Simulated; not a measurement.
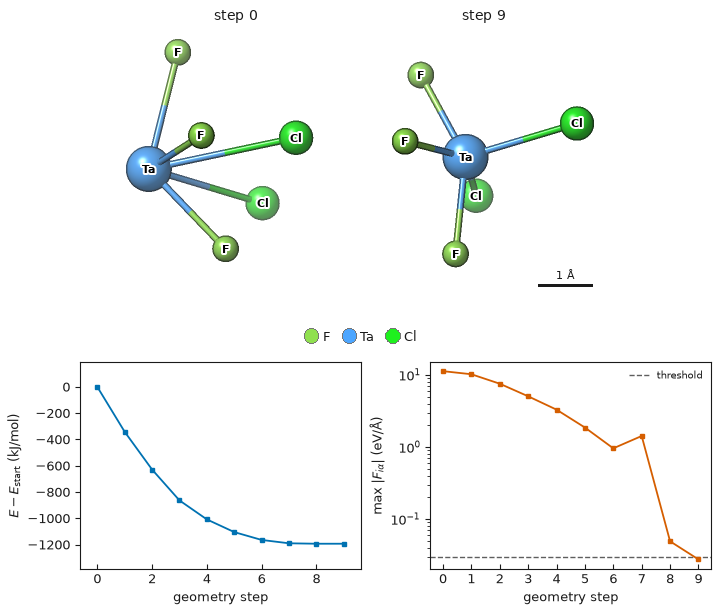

First and last geometry of a relaxation of TaCl$_{2}$F$_{3}$ (coarse preliminary run), with the history of the run. A ball-and-stick model, seen from a free direction.

The start comes from a force field.

All numbers below come from RKS PBE-D4/def2-SVP. (force threshold 0.03 eV/Å; at most 200 steps)

Question: Read the history and describe the run.

Answer: It converged. The atom that moves furthest after the best rigid fit is the Ta atom (1.31 Å). By element the largest moves are Ta 1.31 Å, F 0.84 Å, Cl 0.74 Å. Some distances before and after: Cl–F 2.111 → 3.348 Å, Cl–Cl 2.682 → 3.671 Å, Cl–Ta 2.873 → 2.273 Å, Cl–Ta 2.839 → 2.329 Å. Bond angles that change, for instance: F–Ta–Cl 47.2° → 106.8°, F–Ta–Cl 56.9° → 106.8°, Cl–Ta–Cl 56.0° → 105.8°. The energy falls by 1193.1 kJ/mol in 9 geometry steps. Largest force component: 11 eV/Å at the start, 0.028 eV/Å at the end. The run took roughly 90 core-seconds on a shared host.

```json
{"step": "0", "E − E(0), kJ/mol": "0.00", "largest force component, eV/Å": "11.2500"}
{"step": "1", "E − E(0), kJ/mol": "-342.01", "largest force component, eV/Å": "10.2000"}
{"step": "2", "E − E(0), kJ/mol": "-628.90", "largest force component, eV/Å": "7.5400"}
{"step": "3", "E − E(0), kJ/mol": "-863.72", "largest force component, eV/Å": "5.0460"}
{"step": "4", "E − E(0), kJ/mol": "-1008.21", "largest force component, eV/Å": "3.2940"}
{"step": "5", "E − E(0), kJ/mol": "-1104.66", "largest force component, eV/Å": "1.8610"}
{"step": "6", "E − E(0), kJ/mol": "-1164.35", "largest force component, eV/Å": "0.9575"}
{"step": "7", "E − E(0), kJ/mol": "-1189.85", "largest force component, eV/Å": "1.4200"}
{"step": "8", "E − E(0), kJ/mol": "-1193.09", "largest force component, eV/Å": "0.0492"}
{"step": "9", "E − E(0), kJ/mol": "-1193.12", "largest force component, eV/Å": "0.0276"}
```
